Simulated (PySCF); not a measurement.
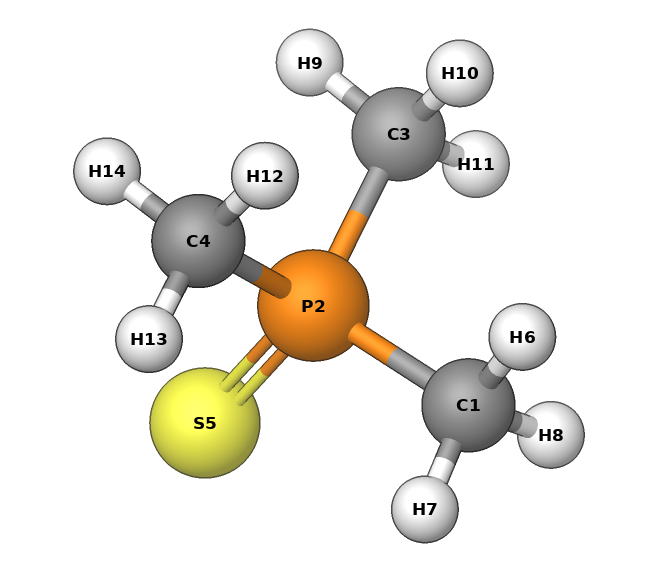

The geometry was computed by an optimisation with PBE0-D3(BJ)/def2-TZVP. No frequency run is at hand to confirm it as a minimum. Properties computed with B97-2/pcJ-2 indirect spin-spin coupling, non-relativistic, gas phase (PySCF 2.14.0). Isotopes: 13C, 1H, 31P, 33S.

Give the spin–spin coupling constants of these pairs, with the number of bonds between them: C1/P2, P2/C4, P2/C3, P2/H12, P2/H14, P2/H13, P2/H6, P2/H9, P2/H11, P2/H10, P2/H8, P2/H7.

```
   pair  bonds apart  J (Hz)
 C1, P2            1    49.6
 P2, C4            1    49.4
 P2, C3            1    49.6
P2, H12            2    −5.9
P2, H14            2   −11.8
P2, H13            2   −11.6
 P2, H6            2    −5.8
 P2, H9            2   −11.6
P2, H11            2   −11.6
P2, H10            2    −5.9
 P2, H8            2   −11.5
 P2, H7            2   −11.9
```

The B97-2/pcJ-2 indirect spin-spin coupling run behind this (14 atoms in its input) needed 3.3 min of wall time on 2 threads of Intel Xeon at 2.5 GHz, with a peak memory of 2.3 GiB. The host was shared, so the time is rough.
